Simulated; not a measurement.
**Photoemission of Si(111) with OH**

Aim: core-level components, unfolded bands and work function of Si(111) with OH.

Main program and level: unnamed code; DFT, PBE, plane-wave PAW, scalar-relativistic; PAW set soft_1, in the first sound run; inputs show where later runs differ.

### 1. The starting structure

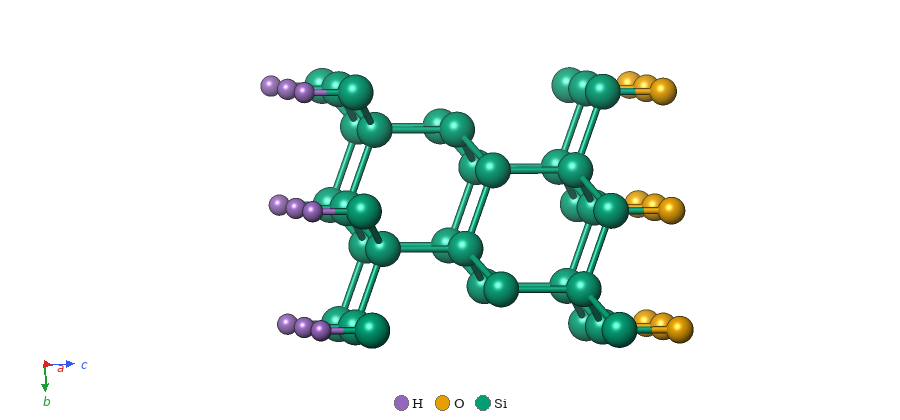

Start, viewed from the side, with the c axis across the page; hydrogen purple, oxygen orange, silicon teal. Some periodic images of atoms are drawn too.

The cell holds 36 atoms: 8 H, 4 O and 24 Si. Its edges and angles: a = 7.679 Å, b = 7.679 Å, c = 24.634 Å, α = 90.0°, β = 90.0°, γ = 60.0°. It derives from Si. How the cell was made: terminated face; group: OH; share of top atoms: 1; rest: H; oxygen in back bonds: 0; lower face: H. Regions: ad, 8 atoms (4 O and 4 H); L1, 4 atoms (4 Si); L2, 4 atoms (4 Si); L3, 4 atoms (4 Si); mid, 4 atoms (4 Si); rest, 12 atoms (8 Si and 4 H). Vacuum lies along c.

### 2. Relaxing the atoms

The cut or typed positions aren't at rest, and spectra shift with geometry, so the relaxation comes first. 12 atoms are held to stand for the bulk. A dipole correction cancels the field between unlike faces.

input.yaml

```yaml
crystal:
  lattice:
    - [7.6791796437, 0.0, 0.0]
    - [3.8395898218, 6.6503646517, 0.0]
    - [0.0, 0.0, 24.6337769138]
  atoms:
    - { symbol: H, position: [0.114595574, 0.0, 0.715837323] }
    - { symbol: H, position: [0.614595574, 0.0, 0.715837323] }
    - { symbol: H, position: [0.114595574, 0.5, 0.715837323] }
    - { symbol: H, position: [0.614595574, 0.5, 0.715837323] }
    - { symbol: O, position: [0.0, 0.0, 0.699599455] }
    - { symbol: O, position: [0.5, 0.0, 0.699599455] }
    - { symbol: O, position: [0.0, 0.5, 0.699599455] }
    - { symbol: O, position: [0.5, 0.5, 0.699599455] }
    - { symbol: Si, position: [0.0, 0.0, 0.629776626] }
    - { symbol: Si, position: [0.5, 0.0, 0.629776626] }
    - { symbol: Si, position: [0.0, 0.5, 0.629776626] }
    - { symbol: Si, position: [0.5, 0.5, 0.629776626] }
    - { symbol: Si, position: [0.833333333, 0.333333333, 0.597960434] }
    - { symbol: Si, position: [0.333333333, 0.333333333, 0.597960434] }
    - { symbol: Si, position: [0.833333333, 0.833333333, 0.597960434] }
    - { symbol: Si, position: [0.333333333, 0.833333333, 0.597960434] }
    - { symbol: Si, position: [0.833333333, 0.333333333, 0.502511856] }
    - { symbol: Si, position: [0.333333333, 0.333333333, 0.502511856] }
    - { symbol: Si, position: [0.833333333, 0.833333333, 0.502511856] }
    - { symbol: Si, position: [0.333333333, 0.833333333, 0.502511856] }
    - { symbol: Si, position: [0.166666667, 0.166666667, 0.470695663] }
    - { symbol: Si, position: [0.666666667, 0.166666667, 0.470695663] }
    - { symbol: Si, position: [0.166666667, 0.666666667, 0.470695663] }
    - { symbol: Si, position: [0.666666667, 0.666666667, 0.470695663] }
    - { symbol: Si, position: [0.166666667, 0.166666667, 0.375247085] }
    - { symbol: Si, position: [0.666666667, 0.166666667, 0.375247085] }
    - { symbol: Si, position: [0.166666667, 0.666666667, 0.375247085] }
    - { symbol: Si, position: [0.666666667, 0.666666667, 0.375247085] }
    - { symbol: Si, position: [0.0, 0.0, 0.343430893] }
    - { symbol: Si, position: [0.5, 0.0, 0.343430893] }
    - { symbol: Si, position: [0.0, 0.5, 0.343430893] }
    - { symbol: Si, position: [0.5, 0.5, 0.343430893] }
    - { symbol: H, position: [0.0, 0.0, 0.284162677] }
    - { symbol: H, position: [0.5, 0.0, 0.284162677] }
    - { symbol: H, position: [0.0, 0.5, 0.284162677] }
    - { symbol: H, position: [0.5, 0.5, 0.284162677] }
kpoints:
  mp_grid: { grid: [3, 3, 1] }
scf:
  occupations: { method: fermi_dirac, width: 0.02 }
  n_extra_bands: 25
hamiltonian:
  xc: pbe
  pseudopotentials: { kind: paw, paw: { folder: soft_1 } }
output:
  forces: true
  write_potential: true
  volumetric_format: []
efield:
  axis: 3
  dipole_correction: true
relax:
  f_tol: 0.03
  max_steps: 70
  constraints: [{ sites: [24, 25, 26, 27, 28, 29, 30, 31, 32, 33, 34, 35] }]
```

Command:

```
$ dft run input.yaml --threads 4 --pin off --max-ram 11264MiB --backend cpu --events-out ev --progress --plain --runs-dir out
```

Numbers of over 12 decimals in the logs are rounded to 6 here.

The program printed:

```text
scf.n_extra_bands = 25 over 64 filled bands (N_el = 128.0): the run solves 89 bands
Engine: dft, x86_64-unknown-linux-gnu
Pseudopotentials: kind: paw
Pseudopotential: H, paw, valence charge 1, recommended cutoff 420 eV (normal), soft_1/H.paw
Pseudopotential: O, paw, valence charge 6, recommended cutoff 420 eV (normal), soft_1/O.paw
Pseudopotential: Si, paw, valence charge 4, recommended cutoff 420 eV (normal), soft_1/Si.paw
Functional definition: PBE
  parameter kappa = 0.804
  parameter beta = 0.066725
  exchange = pbe_x(kappa = kappa, mu = beta*pi^2/3)
  correlation = pbe_c(beta = beta)
Crystal: 36 atoms, lattice volume = 1258.031 Å³
Basis set: ecut = 420 eV, 24545 PW (Γ), exchange–correlation on 108×108×360 points (8 copies of the dense FFT grid, shifted against one another)
Bands: 89, of which v1, the nominal top of the filled ones, is band 64 counted from 1 (63 counted from 0)
Symmetry: 4 space group operations
Space group: P1 (ITA 1), of the structure as read, at distance tolerance 1.1e-4 Å
k-points: 5 of 9 (time reversal used)
Non-local potential: H, projectors of the file, l = 0: 2, l = 1: 1
Non-local potential: O, projectors of the file, l = 0: 2, l = 1: 2, l = 2: 1
Non-local potential: Si, projectors of the file, l = 0: 2, l = 1: 2, l = 2: 1
PAW form: soft (Blöchl's): semilocal exchange-correlation on the pseudo side does not see the compensation charge
PAW one-centre angular grid: H, 110 points (default); XC on 64 Gauss nodes
PAW one-centre angular grid: O, 110 points (default); XC on 64 Gauss nodes
PAW one-centre angular grid: Si, 110 points (default); XC on 64 Gauss nodes
Initial density: superposition of atomic densities (neutral atoms: chi_scale 0, normalization atom)
Initial wavefunctions: pseudopotential atomic-orbital guess
Functional: x = pbe(κ = 0.804, μ = 0.219515), c = pbe(β = 0.066725)
SCF iter   1: F=—  HF=-17667.059652 eV  |F-HF|=—  |Δ(HF+E_count)|=         —  Δρ=5.45e-2  dr2=3.58e1  ethr=3.10e-3  p=-0.000 e·Å  D=-1.01e-7 V/Å  ΔV_dip=0.00 eV  dr2_dipole=1.22e-1  V_vac-E_F(+/−)=6.27/6.27 eV  ⟨swp⟩=10.2  Hψ=2841  notcnv=0  defer=12
efield: sawtooth ramp at fractional position 0.9500 (placed from the atoms, in the widest stretch of the axis that holds none; the zero of the levels goes with the place), width 0.1000; the density the first Hamiltonian is built on has a dipole p = -0.000 e·Å; the dipole correction subtracts the counter field D = -1.01e-7 V/Å, which shifts the + side's vacuum level by +0.00 eV against the − side's; the planar-averaged density in the ramp window peaks in size at 1.7e-6 e/Å³
preconditioner: auto → Resta (q_TF=auto, 1.864 Å⁻¹)  ε∞=2.8  [insulator: Δε(μ)=1.299 eV  Ē_g=8.609 eV  σ=0.020 eV  W_gap=1.00  n_scr=134 (ndim 8)  ℏωp=11.5 eV  f_vac=0.470  D(μ)=0.00/eV (n_scr^D=0)  ε∞_Penn≈2.8  vacuum switching on, ρ_ref=5.4e-3 e/Å³]
SCF iter   2: F=—  HF=-17658.871851 eV  |F-HF|=—  |Δ(HF+E_count)|=    8.19e0  Δρ=2.74e-2  dr2=7.56e0  ethr=3.10e-3  p=-0.230 e·Å  D=-3.31e-2 V/Å  ΔV_dip=0.82 eV  dr2_dipole=3.04e-1  V_vac-E_F(+/−)=6.17/5.36 eV  ⟨swp⟩=3.8  Hψ=1182  notcnv=0  defer=91
SCF iter   3: F=—  HF=-17657.686113 eV  |F-HF|=—  |Δ(HF+E_count)|=    1.19e0  Δρ=1.17e-2  dr2=2.35e0  ethr=3.10e-3  p=0.138 e·Å  D=1.99e-2 V/Å  ΔV_dip=-0.49 eV  dr2_dipole=2.92e-1  V_vac-E_F(+/−)=4.69/5.18 eV  ⟨swp⟩=3.0  Hψ=898  notcnv=0  defer=90
SCF iter   4: F=—  HF=-17657.344478 eV  |F-HF|=—  |Δ(HF+E_count)|=   3.42e-1  Δρ=2.66e-3  dr2=7.60e-1  ethr=1.83e-3  p=-0.297 e·Å  D=-4.28e-2 V/Å  ΔV_dip=1.05 eV  dr2_dipole=3.49e-1  V_vac-E_F(+/−)=4.89/3.84 eV  ⟨swp⟩=4.2  Hψ=1009  notcnv=0  defer=84
SCF iter   5: F=—  HF=-17657.241756 eV  |F-HF|=—  |Δ(HF+E_count)|=   1.03e-1  Δρ=1.39e-3  dr2=2.56e-2  ethr=5.94e-4  p=-0.059 e·Å  D=-8.42e-3 V/Å  ΔV_dip=0.21 eV  dr2_dipole=9.05e-4  V_vac-E_F(+/−)=4.43/4.22 eV  ⟨swp⟩=4.0  Hψ=776  notcnv=0  defer=80
SCF iter   6: F=—  HF=-17657.251372 eV  |F-HF|=—  |Δ(HF+E_count)|=   9.62e-3  Δρ=6.04e-4  dr2=4.86e-3  ethr=2.00e-5  p=-0.075 e·Å  D=-1.07e-2 V/Å  ΔV_dip=0.26 eV  dr2_dipole=2.78e-5  V_vac-E_F(+/−)=4.36/4.09 eV  ⟨swp⟩=3.2  Hψ=703  notcnv=0  defer=80
SCF iter   7: F=—  HF=-17657.254671 eV  |F-HF|=—  |Δ(HF+E_count)|=   3.30e-3  Δρ=1.45e-4  dr2=7.17e-4  ethr=3.80e-6  p=-0.066 e·Å  D=-9.54e-3 V/Å  ΔV_dip=0.24 eV  dr2_dipole=6.18e-5  V_vac-E_F(+/−)=4.31/4.08 eV  ⟨swp⟩=2.0  Hψ=741  notcnv=0  defer=80
SCF iter   8: F=—  HF=-17657.254715 eV  |F-HF|=—  |Δ(HF+E_count)|=   4.36e-5  Δρ=4.74e-5  dr2=2.90e-5  ethr=5.60e-7  p=-0.070 e·Å  D=-1.01e-2 V/Å  ΔV_dip=0.25 eV  dr2_dipole=5.50e-9  V_vac-E_F(+/−)=4.31/4.06 eV  ⟨swp⟩=2.0  Hψ=541  notcnv=0  defer=80
SCF iter   9: F=-17657.254737 eV  HF=-17657.254735 eV  |F-HF|=1.82e-6  |Δ(HF+E_count)|=   2.01e-5  Δρ=1.24e-5  dr2=1.77e-6  ethr=1.76e-8  p=-0.070 e·Å  D=-1.01e-2 V/Å  ΔV_dip=0.25 eV  dr2_dipole=1.15e-8  V_vac-E_F(+/−)=4.31/4.06 eV  ⟨swp⟩=13.0  Hψ=4476  notcnv=0
SCF 1 converged in 9 iterations: F = -17657.254737 eV  dr2 = 1.77e-6
  greatest PAW one-centre occupation: 0.863 electrons in one spin orbital (limit 2), on the O atom at site 7 (counted from 0), in its partial waves of l = 0
relax step   1: F+E_penalty+E_count = -17657.25473677 eV  Δ(F+E_penalty+E_count) = +0.000e0 eV  max|allowed force component| = 8.885e-1 eV/Å  Δτ_max = 0.0000 Å  (9 SCF iters, dr2 threshold 2.25e-5 eV, accepted)
Initial density: handed on by an earlier stage of this run
Initial wavefunctions: those handed on with the density
iter 1 solved again at ethr=6.00e-4 eV; its pass at ethr=3.10e-3 eV (dr2=7.68e-1 eV) is discarded
SCF iter   1: F=—  HF=-17657.476798 eV  |F-HF|=—  |Δ(HF+E_count)|=         —  Δρ=1.15e-2  dr2=7.67e-1  ethr=6.00e-4  p=-0.070 e·Å  D=-1.01e-2 V/Å  ΔV_dip=0.25 eV  dr2_dipole=3.74e-3  V_vac-E_F(+/−)=4.30/4.05 eV  ⟨swp⟩=1.8  Hψ=2036  notcnv=0  defer=68
efield: sawtooth ramp at fractional position 0.9500 (handed on by an earlier solve), width 0.1000; the density the first Hamiltonian is built on has a dipole p = -0.070 e·Å; the dipole correction subtracts the counter field D = -1.01e-2 V/Å, which shifts the + side's vacuum level by +0.25 eV against the − side's; the planar-averaged density in the ramp window peaks in size at 3.4e-6 e/Å³
preconditioner: auto → Resta (q_TF=auto, 1.864 Å⁻¹)  ε∞=3.0  [insulator: Δε(μ)=0.932 eV  Ē_g=8.013 eV  σ=0.020 eV  W_gap=1.00  n_scr=134 (ndim 8)  ℏωp=11.5 eV  f_vac=0.498  D(μ)=0.00/eV (n_scr^D=0)  ε∞_Penn≈3.0  vacuum switching on, ρ_ref=4.7e-3 e/Å³]
[...]
SCF iter   3: F=-17657.412342 eV  HF=-17657.412342 eV  |F-HF|=2.85e-8  |Δ(HF+E_count)|=   3.80e-8  Δρ=2.03e-6  dr2=4.77e-8  ethr=7.81e-11  p=0.054 e·Å  D=7.73e-3 V/Å  ΔV_dip=-0.19 eV  dr2_dipole=3.93e-9  V_vac-E_F(+/−)=3.84/4.03 eV  ⟨swp⟩=9.0  Hψ=3320  notcnv=0
SCF 10 converged in 3 iterations: F = -17657.412342 eV  dr2 = 4.77e-8
relax step  10: F+E_penalty+E_count = -17657.41234156 eV  Δ(F+E_penalty+E_count) = -1.186e-6 eV  max|allowed force component| = 1.679e-2 eV/Å  Δτ_max = 0.0000 Å  (3 SCF iters, accepted)
NSCF: frozen V_eff on 5 k-points
the band table was solved once a step of the walk had ended and its energy, with any forces and stress, was formed, with the checks that follow a solve (3081 applications of the Hamiltonian). They found nothing against the state; the energy, forces and stress were not computed again (output.eigenvalues in the input reference)
WARN: The output density's exchange-correlation potential varies sharply where the density is thin. Do not read a vacuum level from v_tot or v_xc, or from such a field of the output density. On a cell that repeats whose density bears no net charge and no dipole along the vacuum's axis use v_es (v_loc + v_h of the components); under efield.dipole_correction with no amplitude use v_es + v_field, which holds any externa [...]
SCF converged after 3 iterations
Free energy (F): -17657.412342 eV
Harris-Foulkes:  -17657.412342 eV  (|F-HF|=2.85e-8)
Internal energy: -17657.412342 eV  (E = F + TS)
E sigma→0 (E₀):  -17657.412342 eV
Fermi energy:    0.511160 eV
Dipole field:    D = 0.007699 V/Å  (p = 0.053523 e·Å, saw-weighted, corrected)
Work function:   Φ+ = 3.8371 eV   Φ− = 4.0267 eV
Levels:          The Fermi level and band energies are counted from a zero that moves with the ramp; work functions are not
--- Per-component energies (eV) ---
  E_band       = -779.909494
  E_kinetic    = 1762.287575
  E_local      = -36471.960370  (includes V_loc(G=0)·N_el)
  E_nonlocal   = 761.876341
  E_hartree    = 17493.301018
  E_xc         = -1708.407813
  E_vxc        = -1597.232098  (∫ρ·V_xc dr)
  E_paw        = -12936.100460  (= ΣΔE_a)
  E_vpaw       = -220.797377  (= ΣTr[D̂ρ^β])
  E_aug_tail   = -0.004052  (compensation charges beyond the density's cutoff)
  E_efield     = 0.000206  (sawtooth field / dipole correction)
  E_vefield    = -0.679748  (∫n·V_field dr)
  E_ewald      = 13441.595213
  E_smearing   = -0.000000  (= −TS)
  E_closure    = -0.000000  (closes the sum)
  Σ components = -17657.412342   (vs F -17657.412342, Δ=0.00e0)
--- Forces (eV/Å), atoms counted from 1 ---
  atom   1  H     -0.01678876    -0.00750695    -0.01267929
  atom   2  H     -0.01678876    -0.00750695    -0.01267929
  atom   3  H     -0.01678876    -0.00750695    -0.01267929
  atom   4  H     -0.01678876    -0.00750695    -0.01267929
  atom   5  O      0.01590679     0.00367436     0.01089602
  atom   6  O      0.01590679     0.00367436     0.01089602
  atom   7  O      0.01590679     0.00367436     0.01089602
  atom   8  O      0.01590679     0.00367436     0.01089602
  atom   9  Si    -0.00003195     0.00816056     0.00002245
  atom  10  Si    -0.00003195     0.00816056     0.00002245
  atom  11  Si    -0.00003195     0.00816056     0.00002245
  atom  12  Si    -0.00003195     0.00816056     0.00002245
  atom  13  Si    -0.00009586    -0.00301130     0.00233185
  atom  14  Si    -0.00009586    -0.00301130     0.00233185
  atom  15  Si    -0.00009586    -0.00301130     0.00233185
  atom  16  Si    -0.00009586    -0.00301130     0.00233185
  atom  17  Si    -0.00019522     0.00185522    -0.00104918
  atom  18  Si    -0.00019522     0.00185522    -0.00104918
  atom  19  Si    -0.00019522     0.00185522    -0.00104918
  atom  20  Si    -0.00019522     0.00185522    -0.00104918
  atom  21  Si    -0.00006109    -0.00093047     0.00144516
  atom  22  Si    -0.00006109    -0.00093047     0.00144516
  atom  23  Si    -0.00006109    -0.00093047     0.00144516
  atom  24  Si    -0.00006109    -0.00093047     0.00144516
  atom  25  Si     0.00094587    -0.00245220    -0.07935724
  atom  26  Si     0.00094587    -0.00245220    -0.07935724
  atom  27  Si     0.00094587    -0.00245220    -0.07935724
  atom  28  Si     0.00094587    -0.00245220    -0.07935724
  atom  29  Si    -0.00023729     0.00077807     0.84937118
  atom  30  Si    -0.00023729     0.00077807     0.84937118
  atom  31  Si    -0.00023729     0.00077807     0.84937118
  atom  32  Si    -0.00023729     0.00077807     0.84937118
  atom  33  H      0.00049828    -0.00055939    -0.77097782
  atom  34  H      0.00049828    -0.00055939    -0.77097782
  atom  35  H      0.00049828    -0.00055939    -0.77097782
  atom  36  H      0.00049828    -0.00055939    -0.77097782
  max |Σ_I F_I| component: 2.37e-4 eV/Å
--- Band table (eV; the first three rows and the last of 5) ---
  k-point 0: bands = [... 60 lower, -0.4901, -0.4300, -0.0452, 0.0549, 0.9853, 0.9864, 0.9987, 1.4645, ... 21 higher]
  k-point 1: bands = [... 60 lower, -1.3865, -1.0253, -0.9482, -0.4140, 1.1196, 1.7275, 1.7875, 1.8933, ... 21 higher]
  k-point 2: bands = [... 60 lower, -1.3901, -1.0208, -0.9450, -0.4102, 1.1216, 1.7295, 1.7894, 1.8899, ... 21 higher]
  k-point 4: bands = [... 60 lower, -1.6817, -1.3841, -1.2943, -1.2926, 2.0541, 2.1936, 2.2606, 2.2610, ... 21 higher]
--- Relaxed structure (10 steps of the walk, 10 accepted, 0 SCFs on fresh bases) ---
  F+E_penalty+E_count = -17657.41234156 eV   max|allowed force component| = 1.679e-2 eV/Å
  atoms:
    - { symbol: H, position: [0.053830, 0.050196, 0.718609] }
    - { symbol: H, position: [0.553830, 0.050196, 0.718609] }
    - { symbol: H, position: [0.053830, 0.550196, 0.718609] }
    - { symbol: H, position: [0.553830, 0.550196, 0.718609] }
    - { symbol: O, position: [-0.011801, -0.012552, 0.699681] }
    - { symbol: O, position: [0.488199, -0.012552, 0.699681] }
    - { symbol: O, position: [-0.011801, 0.487448, 0.699681] }
    - { symbol: O, position: [0.488199, 0.487448, 0.699681] }
    - { symbol: Si, position: [-0.00211192, -0.00362615, 0.631353] }
    - { symbol: Si, position: [0.497888, -0.00362615, 0.631353] }
    - { symbol: Si, position: [-0.00211192, 0.496374, 0.631353] }
    - { symbol: Si, position: [0.497888, 0.496374, 0.631353] }
    - { symbol: Si, position: [0.831649, 0.330244, 0.599434] }
    - { symbol: Si, position: [0.331649, 0.330244, 0.599434] }
    - { symbol: Si, position: [0.831649, 0.830244, 0.599434] }
    - { symbol: Si, position: [0.331649, 0.830244, 0.599434] }
    - { symbol: Si, position: [0.833680, 0.333099, 0.503424] }
    - { symbol: Si, position: [0.333680, 0.333099, 0.503424] }
    - { symbol: Si, position: [0.833680, 0.833099, 0.503424] }
    - { symbol: Si, position: [0.333680, 0.833099, 0.503424] }
    - { symbol: Si, position: [0.166994, 0.166484, 0.471052] }
    - { symbol: Si, position: [0.666994, 0.166484, 0.471052] }
    - { symbol: Si, position: [0.166994, 0.666484, 0.471052] }
    - { symbol: Si, position: [0.666994, 0.666484, 0.471052] }
    - { symbol: Si, position: [0.166666667, 0.166667, 0.375247] }
    - { symbol: Si, position: [0.666667, 0.166667, 0.375247] }
    - { symbol: Si, position: [0.166667, 0.666667, 0.375247] }
    - { symbol: Si, position: [0.666667, 0.666667, 0.375247] }
    - { symbol: Si, position: [0.0, 0.0, 0.343431] }
    - { symbol: Si, position: [0.500000, 0.0, 0.343431] }
    - { symbol: Si, position: [-2.7755575615628914e-17, 0.500000, 0.343431] }
    - { symbol: Si, position: [0.500000, 0.500000, 0.343431] }
    - { symbol: H, position: [0.0, 0.0, 0.284162677] }
    - { symbol: H, position: [0.500000, 0.0, 0.284162677] }
    - { symbol: H, position: [-2.7755575615628914e-17, 0.500000, 0.284162677] }
    - { symbol: H, position: [0.500000, 0.500000, 0.284162677] }
```

The job ended after 3.6 min (4 threads of Intel Xeon at 2.50GHz (Skylake/Cascade Lake), shared host; peak memory 2.4 GiB; 13 min of CPU time).

Relaxation path:

```
step  energy less that of the first step (eV)  largest force component (eV/Å)
   1                                   0.0000                          0.8885
   2                                  -0.0520                          0.6606
   3                                  -0.0849                          0.7195
   4                                  -0.1240                          0.3728
   5                                  -0.1448                          0.2948
   6                                  -0.1571                          0.0083
   7                                  -0.1571                          0.0092
   8                                  -0.1572                          0.0694
   9                                  -0.1576                          0.0165
  10                                  -0.1576                          0.0168
```

The run keeps the 4 symmetry operations that it works with, so distortions that break them were not tested.

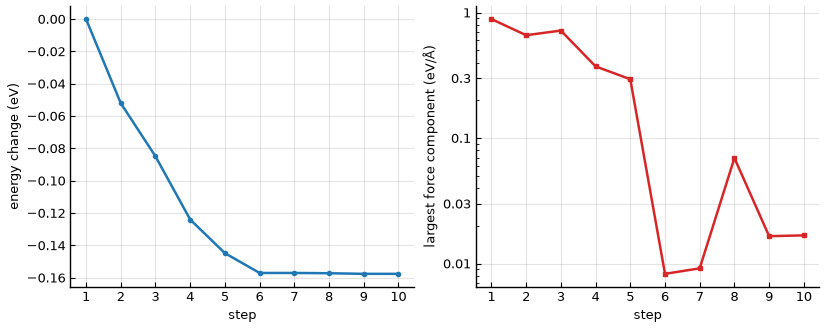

Energy and largest force along the relaxation.

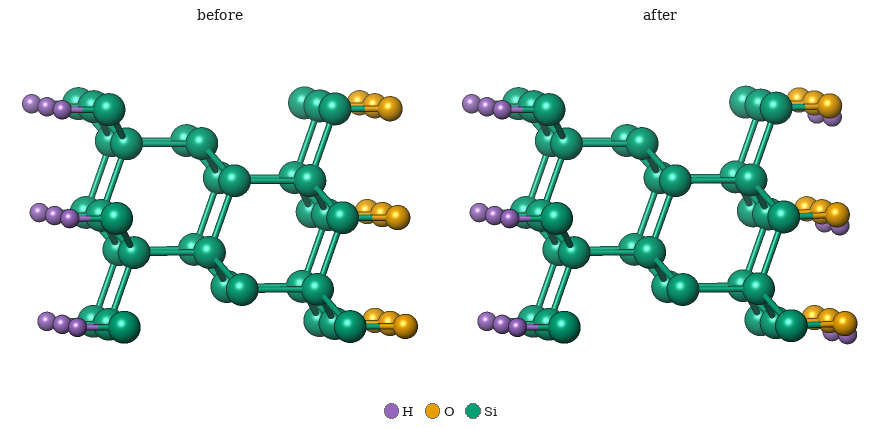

Before and after, at one scale.

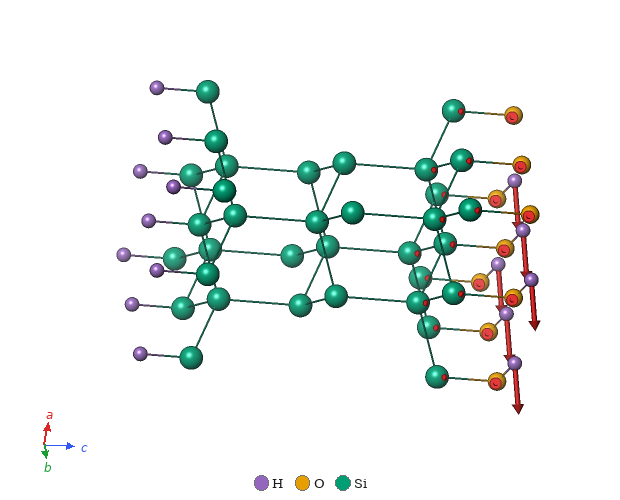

Displacements in the relaxation, exaggerated; the longest in the cell stands for 0.44 Å. Some periodic images of atoms are drawn too.

The atoms that moved most (Å):

```
atom      dx      dy     dz  length
  H4  -0.274   0.334  0.068   0.437
  H3  -0.274   0.334  0.068   0.437
  H2  -0.274   0.334  0.068   0.437
  H1  -0.274   0.334  0.068   0.437
  O8  -0.139  -0.083  0.002   0.162
  O7  -0.139  -0.083  0.002   0.162
  O6  -0.139  -0.083  0.002   0.162
  O5  -0.139  -0.083  0.002   0.162
```

This step gave:

* free energy: -17657.4123 eV
* Fermi energy: 0.5112 eV
* symmetry operations: 4
* gap on the k-mesh: 0.9304 eV
* ionisation potential, upper face: 4.293 eV
* upper vacuum level less the lowest empty level (Kohn–Sham affinity): 3.362 eV
* ionisation potential, lower face: 4.483 eV

The relaxation ends 4.4 meV an atom lower, with a largest force component of 0.017 eV/Å on the free atoms.

(Part 1 of 4 ends here.)

[Logs are printed without paths, hosts, clocks, repeated set-up lines and the standing remarks that a program may print on its own settings, such as how far it seeks lower states.]

[Hosts, paths, dates, database ids (printed as entryN), source tags and the programs' standing remarks are cut or masked in the printed files.]

[Maps of the electrostatic potential energy from the program leave out the sawtooth potential of an applied field or a dipole correction, so their vacuum need not be flat; work functions include it.]
